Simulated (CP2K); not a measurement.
**CBr2ClF (dibromochlorofluoromethane): BLYP-D3(BJ)/DZVP-MOLOPT-SR-GTH (core potential)**

What is the vertical singlet–triplet gap of CBr2ClF (dibromochlorofluoromethane) at BLYP-D3(BJ)/DZVP-MOLOPT-SR-GTH (core potential)? 

The calculation is run with CP2K 2026.2.

5 further runs of the same task are left out: 3 that didn't finish, 2 set aside as unsound or not needed.

## 1. Starting point

The species is CBr2ClF (5 atoms), meant as a singlet with charge 0. As SMILES, `FC(Cl)(Br)Br`. Geometry: relaxed at PBE0-D4/def2-TZVP.

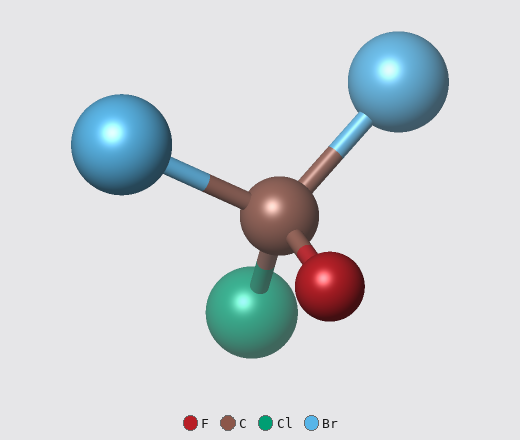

Viewed from a chosen angle; fluorine red, carbon brown, chlorine teal, bromine blue.

## 2. The energy at BLYP-D3(BJ)/DZVP-MOLOPT-SR-GTH (core potential)

File molecule.xyz:

```xyz
5

F      1.219400    -0.708600     0.266600
C      0.074700    -0.067500     0.041700
Cl    -0.943400    -0.212100     1.460600
Br    -0.781900    -0.877000    -1.494500
Br     0.481200     1.791500    -0.315900
```

File job.inp:

```
&GLOBAL
    PROJECT_NAME job
    RUN_TYPE ENERGY
    PRINT_LEVEL MEDIUM
&END GLOBAL

&FORCE_EVAL
    METHOD QUICKSTEP
    &DFT
        BASIS_SET_FILE_NAME BASIS_MOLOPT
        POTENTIAL_FILE_NAME GTH_POTENTIALS
        ! Quickstep
        &QS
            METHOD GPW
            EPS_DEFAULT 1.0E-10
        &END QS
        ! plane-wave cutoff in Ry
        &MGRID
            CUTOFF 400
            REL_CUTOFF 50
            NGRIDS 4
        &END MGRID
        &POISSON
            PERIODIC NONE
            POISSON_SOLVER MULTIPOLE
        &END POISSON
        &SCF
            SCF_GUESS ATOMIC
            EPS_SCF 1.0E-06
            MAX_SCF 80
            ADDED_MOS 3
            &DIAGONALIZATION
                ALGORITHM STANDARD
            &END DIAGONALIZATION
            &MIXING
                METHOD DIRECT_P_MIXING
                ALPHA 0.4
            &END MIXING
        &END SCF
        ! functional
        &XC
            &XC_FUNCTIONAL BLYP
            &END XC_FUNCTIONAL
            &VDW_POTENTIAL
                POTENTIAL_TYPE PAIR_POTENTIAL
                &PAIR_POTENTIAL
                    TYPE DFTD3(BJ)
                    PARAMETER_FILE_NAME dftd3.dat
                    REFERENCE_FUNCTIONAL BLYP
                    R_CUTOFF 15
                &END PAIR_POTENTIAL
            &END VDW_POTENTIAL
        &END XC
        &PRINT
            &MOMENTS
                PERIODIC F
                REFERENCE COM
                MAX_MOMENT 1
            &END MOMENTS
            &MO ON
                ENERGIES T
                OCCUPATION_NUMBERS T
                NDIGITS 6
                &EACH
                    QS_SCF 0
                &END EACH
                ADD_LAST NUMERIC
            &END MO
            &HIRSHFELD OFF
            &END HIRSHFELD
        &END PRINT
    &END DFT
    ! structure
    &SUBSYS
        ! vacuum box
        &CELL
            ABC 9.2 9.7 10
            PERIODIC NONE
        &END CELL
        &TOPOLOGY
            COORD_FILE_NAME molecule.xyz
            COORD_FILE_FORMAT XYZ
            &CENTER_COORDINATES
            &END CENTER_COORDINATES
        &END TOPOLOGY
        &KIND F
            BASIS_SET DZVP-MOLOPT-SR-GTH-q7
            POTENTIAL GTH-BLYP-q7
        &END KIND
        &KIND C
            BASIS_SET DZVP-MOLOPT-SR-GTH-q4
            POTENTIAL GTH-BLYP-q4
        &END KIND
        &KIND Cl
            BASIS_SET DZVP-MOLOPT-SR-GTH-q7
            POTENTIAL GTH-BLYP-q7
        &END KIND
        &KIND Br
            BASIS_SET DZVP-MOLOPT-SR-GTH-q7
            POTENTIAL GTH-BLYP-q7
        &END KIND
    &END SUBSYS
&END FORCE_EVAL
```

On the command line:

```sh
$ OMP_NUM_THREADS=1 cp2k.psmp -i job.inp -o job.out
```

Output:

```text
CP2K| version string:                                       CP2K version 2026.2
[...]
 GLOBAL| Method name                                                        CP2K
[...]
 GLOBAL| Run type                                                         ENERGY
[...]
 DFT| Spin restricted Kohn-Sham (RKS) calculation                            RKS
 DFT| Multiplicity                                                             1
[...]
 DFT| Charge                                                                   0
[...]
 FUNCTIONAL| BECKE88:
 FUNCTIONAL| LYP:
[...]
 QS| Method:                                                                 GPW
[...]
 QS| Density cutoff [a.u.]:                                                200.0
[...]
 QS| Relative density cutoff [a.u.]:                                        25.0
[...]
                             - Atoms:                                          5
[...]
                             - Spherical basis functions:                     65
[...]
 Number of electrons:                                                         32
[...]
     1 P_Mix/Diag. 0.40E+00    1.0     0.92946628       -71.7208431726 -7.17E+01
[...]
    14 DIIS/Diag.  0.13E-05    1.3     0.00000041       -71.5498649938 -1.97E-11
  *** SCF run converged in    14 steps ***
[...]
  Overlap energy of the core charge distribution:               0.00000002802188
  Self energy of the core charge distribution:               -166.99542090673845
  Core Hamiltonian energy:                                     42.46122770131090
  Hartree energy:                                              67.33275062317850
  Exchange-correlation energy:                                -14.33326726475125
  Dispersion energy:                                           -0.01515517486233
  Total energy:                                               -71.54986499384077
[...]
                     Mulliken Population Analysis
 #  Atom  Element  Kind  Atomic population                           Net charge
       1     F        1          7.051202                             -0.051202
       2     C        2          4.027439                             -0.027439
       3     Cl       3          6.928020                              0.071980
       4     Br       4          6.998480                              0.001520
       5     Br       4          6.994858                              0.005142
 # Total charge                             32.000000                  0.000000
[...]
  Dipole moment [Debye]
    X= -0.3670198E+00 Y=  0.2033116E+00 Z=  0.2496153E-01  Total=      0.4203121
 ENERGY| Total FORCE_EVAL ( QS ) energy [hartree]            -71.549864993840771
[...]
```

It took 20 s on 1 thread of Intel Xeon Platinum 8375C at 2.90GHz (Ice Lake), shared host; peak memory 0.82 GiB.

## 3. The triplet

File mol.inp:

```
&GLOBAL
  PROJECT mol
  RUN_TYPE ENERGY
  PRINT_LEVEL MEDIUM
&END GLOBAL
&FORCE_EVAL
  METHOD QUICKSTEP
  &DFT
    BASIS_SET_FILE_NAME BASIS_MOLOPT
    POTENTIAL_FILE_NAME GTH_POTENTIALS
    CHARGE 0
    MULTIPLICITY 3
    UKS T
    &QS
      METHOD GPW
      EPS_DEFAULT 1.0E-10
    &END QS
    &MGRID
      CUTOFF 400
      REL_CUTOFF 50
      NGRIDS 4
    &END MGRID
    &POISSON
      PERIODIC NONE
      POISSON_SOLVER MULTIPOLE
    &END POISSON
    &SCF
      SCF_GUESS ATOMIC
      EPS_SCF 1.0E-06
      MAX_SCF 30
      &OT ON
        MINIMIZER CG
        PRECONDITIONER FULL_SINGLE_INVERSE
      &END OT
      &OUTER_SCF
        EPS_SCF 1.0E-06
        MAX_SCF 5
      &END OUTER_SCF
    &END SCF
    &XC
      &XC_FUNCTIONAL BLYP
      &END XC_FUNCTIONAL
      &VDW_POTENTIAL
        POTENTIAL_TYPE PAIR_POTENTIAL
        &PAIR_POTENTIAL
          TYPE DFTD3(BJ)
          PARAMETER_FILE_NAME dftd3.dat
          REFERENCE_FUNCTIONAL BLYP
          R_CUTOFF 15
        &END PAIR_POTENTIAL
      &END VDW_POTENTIAL
    &END XC
    &PRINT
      &MOMENTS
        PERIODIC F
        REFERENCE COM
        MAX_MOMENT 1
      &END MOMENTS
      &MO_CUBES
        NLUMO 1
        NHOMO -1
        WRITE_CUBE F
      &END MO_CUBES
      &HIRSHFELD OFF
      &END HIRSHFELD
    &END PRINT
  &END DFT
  &SUBSYS
    &CELL
      ABC [angstrom] 9.2 9.7 10
      PERIODIC NONE
    &END CELL
    &COORD
      UNIT bohr
      F      2.3043320    -1.3390599     0.5038010
      C      0.1411625    -0.1275565     0.0788016
      Cl    -1.7827676    -0.4008109     2.7601340
      Br    -1.4775769    -1.6572898    -2.8241957
      Br     0.9093362     3.3854444    -0.5969645
    &END COORD
    &TOPOLOGY
      &CENTER_COORDINATES
      &END CENTER_COORDINATES
    &END TOPOLOGY
    &KIND F
      BASIS_SET DZVP-MOLOPT-SR-GTH-q7
      POTENTIAL GTH-BLYP-q7
    &END KIND
    &KIND C
      BASIS_SET DZVP-MOLOPT-SR-GTH-q4
      POTENTIAL GTH-BLYP-q4
    &END KIND
    &KIND Cl
      BASIS_SET DZVP-MOLOPT-SR-GTH-q7
      POTENTIAL GTH-BLYP-q7
    &END KIND
    &KIND Br
      BASIS_SET DZVP-MOLOPT-SR-GTH-q7
      POTENTIAL GTH-BLYP-q7
    &END KIND
  &END SUBSYS
&END FORCE_EVAL
```

On the command line:

```sh
$ OMP_NUM_THREADS=1 cp2k.psmp -i mol.inp > mol.out 2>&1
```

Output:

```text
CP2K| version string:                                       CP2K version 2026.2
[...]
 GLOBAL| Method name                                                        CP2K
[...]
 GLOBAL| Run type                                                         ENERGY
[...]
 DFT| Spin unrestricted (spin-polarized) Kohn-Sham calculation               UKS
 DFT| Multiplicity                                                             3
[...]
 DFT| Charge                                                                   0
[...]
 FUNCTIONAL| BECKE88:
 FUNCTIONAL| LYP:
[...]
 QS| Method:                                                                 GPW
[...]
 QS| Density cutoff [a.u.]:                                                200.0
[...]
 QS| Relative density cutoff [a.u.]:                                        25.0
[...]
                             - Atoms:                                          5
[...]
                             - Spherical basis functions:                     65
[...]
 Number of electrons:                                                         17
[...]
     1 OT CG       0.80E-01    2.6     0.06689111       -69.9778581473 -7.00E+01
[...]
    29 OT CG       0.14E+00    2.3     0.00000068       -71.3964945295 -1.97E-10
  *** SCF run converged in    29 steps ***
[...]
  Overlap energy of the core charge distribution:               0.00000002802188
  Self energy of the core charge distribution:               -166.99542090673845
  Core Hamiltonian energy:                                     42.73071131517906
  Hartree energy:                                              67.24129634055863
  Exchange-correlation energy:                                -14.35792613164353
  Dispersion energy:                                           -0.01515517486387
  Total energy:                                               -71.39649452948628
[...]
                     Mulliken Population Analysis
 #  Atom  Element  Kind  Atomic population (alpha,beta) Net charge  Spin moment
       1     F        1         3.540219     3.536614    -0.076834     0.003605
       2     C        2         2.221484     1.821818    -0.043302     0.399666
       3     Cl       3         3.590182     3.369432     0.040386     0.220750
       4     Br       4         3.823789     3.138024     0.038187     0.685764
       5     Br       4         3.824326     3.134111     0.041563     0.690215
 # Total charge and spin       17.000000    15.000000    -0.000000     2.000000
[...]
  Dipole moment [Debye]
    X= -0.2771292E+00 Y=  0.2006159E+00 Z= -0.9377425E-01  Total=      0.3547407
[...]
 HOMO - LUMO gap [eV] :    0.283583
 ENERGY| Total FORCE_EVAL ( QS ) energy [hartree]            -71.396494529486276
[...]
```

Wall time 3.7 min (1 thread of Intel Xeon Platinum 8375C at 2.90GHz (Ice Lake), shared host); peak memory 1 GiB.

## 4. Results

Level: BLYP-D3(BJ)/DZVP-MOLOPT-SR-GTH (core potential).

```
                                        quantity          value
                           singlet: total energy   -71.54986 Eh
                          singlet: dipole moment         0.42 D
                            singlet: HOMO energy       -6.77 eV
                            singlet: LUMO energy       -2.56 eV
                          singlet: HOMO–LUMO gap        4.21 eV
                      singlet: dispersion energy  -39.79 kJ/mol
                           triplet: total energy   -71.39649 Eh
                          triplet: dipole moment         0.35 D
     triplet: HOMO energy (highest over α and β)       -2.58 eV
                      triplet: dispersion energy  -39.79 kJ/mol
                                   triplet: ⟨S²⟩          2.003
vertical energy of the triplet above the singlet       4.173 eV
```

What this shows: At this shape the triplet lies 4.17 eV (96 kcal/mol) above the singlet.
